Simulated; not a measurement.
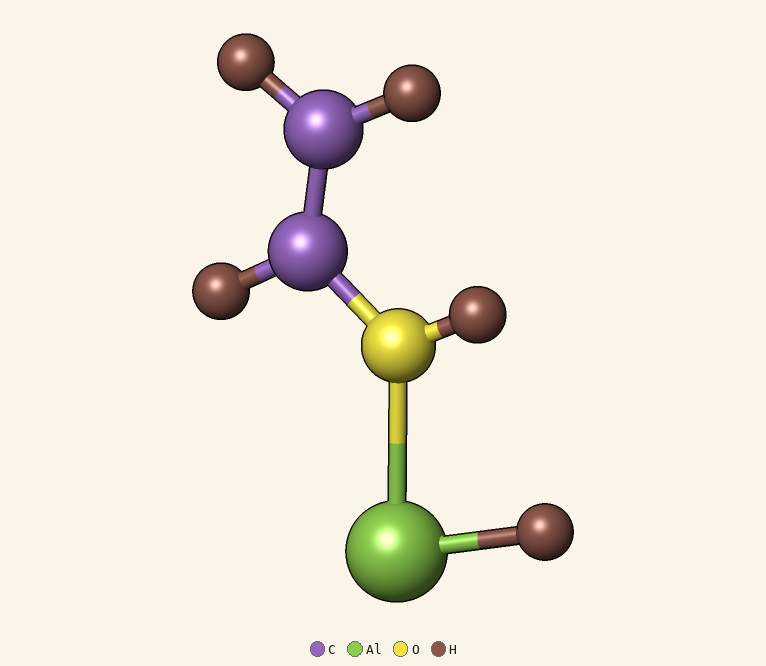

A ball-and-stick model of a molecule.

Computed geometry: PBE0-D4/def2-TZVP optimisation. No frequency run is at hand to confirm it as a minimum.

What is the molecular formula?

C₂H₅AlO, 9 atoms: 2 carbon, 5 hydrogen, 1 aluminium and 1 oxygen.

Count the bonded pairs by element.

3 C–H, 1 C–C, 1 O–H, 1 Al–O, 1 C–O, 1 Al–H. Sticks follow a distance rule.

Which point group does it belong to?

Cs.

How many atoms are distinct by symmetry?

9: 1 C, 1 C, 1 Al, 1 O, 1 H, 1 H, 1 H, 1 H, 1 H.

The parts below concern this one geometry. Atoms keep their numbers from picture to picture.

Electronic properties

No frequency run is at hand to confirm it as a minimum. Properties computed with RKS PBE0-D4/def2-TZVPP.

Computed properties:

- HOMO energy (Kohn–Sham orbital): −5.05 eV
- LUMO energy (Kohn–Sham orbital): −1.10 eV
- HOMO–LUMO gap: 3.94 eV
- dispersion correction: −12.9 kJ/mol

Dipole moment

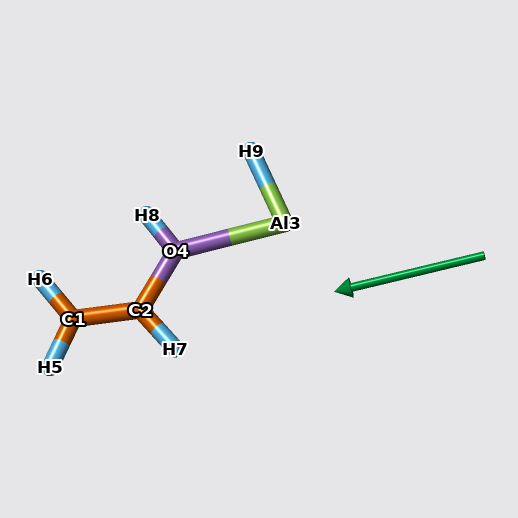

The arrow beside the molecule shows the direction of the dipole moment, from the negative to the positive end (its length means nothing). No frequency run is at hand to confirm it as a minimum. Level of theory: RKS PBE0-D4/def2-TZVP.

Estimate the dipole moment.

3.91 D; it points from the side of Al3 to the side of H5 (the outermost atoms at the two ends).

Charges

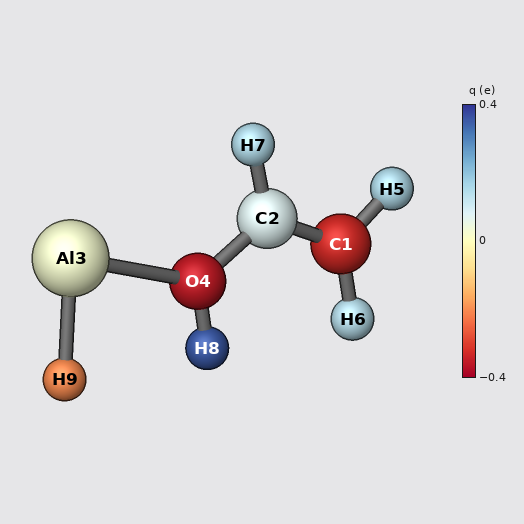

Atoms are coloured by their Mulliken charges. No frequency run is at hand to confirm it as a minimum. Level of theory: RKS PBE0-D4/def2-TZVP.

List the Mulliken charges.

```
atom  value (e)
  C1      −0.33
  C2       0.07
 Al3       0.02
  O4      −0.35
  H5       0.15
  H6       0.14
  H7       0.14
  H8       0.35
  H9      −0.20
```

Mulliken values depend strongly on the basis set and can even reverse the polarity of a bond.

Wall times with 9 atoms in the input: PBE0-D4/def2-TZVPP, 3 s; PBE0-D4/def2-TZVP, 27 s. They ran on 2 threads of Arm Neoverse V1. Launch command: `dft run in.yaml --threads 2 --pin off --events-out ev --progress --plain --max-ram 4352MiB`. The times give a sense of scale, and aren't a controlled comparison. The hosts were shared, and the program was a development build.
